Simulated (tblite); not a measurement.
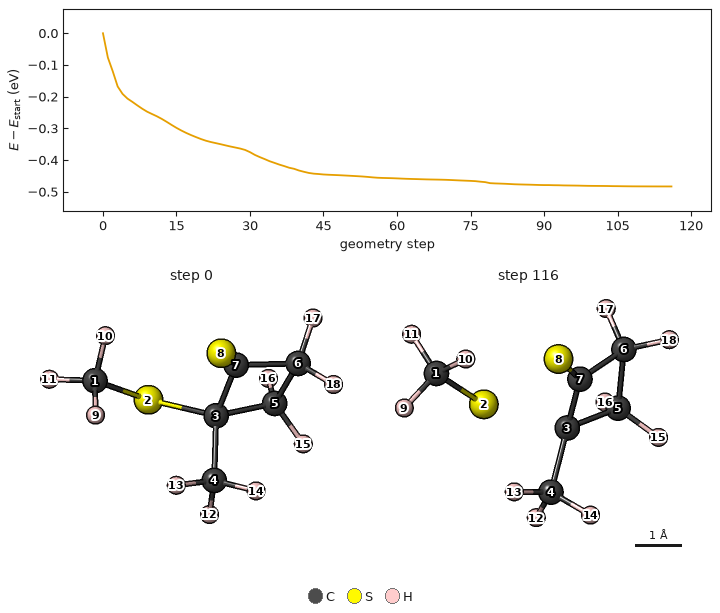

First and last geometry of a relaxation of C$_{6}$H$_{10}$S$_{2}$ (charge −1, multiplicity 2), with the history of the run. Style: ball-and-stick. Shown face on.

Level of theory: tblite, GFN2-xTB geometry optimisation, gas phase. 

**What do the curves and the structures tell?**

It converged. Over 116 geometry steps the energy falls by 0.483 eV. The atom that moves furthest after the best rigid fit is H11 (1.13 Å). Largest moves by element: H 1.13 Å, C 0.47 Å, S 0.18 Å. Among the contacts that change: S2–C3 1.848 → 2.282 Å, S2–C5 2.770 → 2.959 Å, C3–C7 1.474 → 1.405 Å, C3–C4 1.539 → 1.495 Å. Bond angles that change, for instance: C4–C3–C5 113.1° → 126.4°, C4–C3–C7 118.1° → 127.7°, C6–C7–S8 123.7° → 131.1°. The run took 0.96 s on 1 thread of Arm Neoverse V1 (shared host).
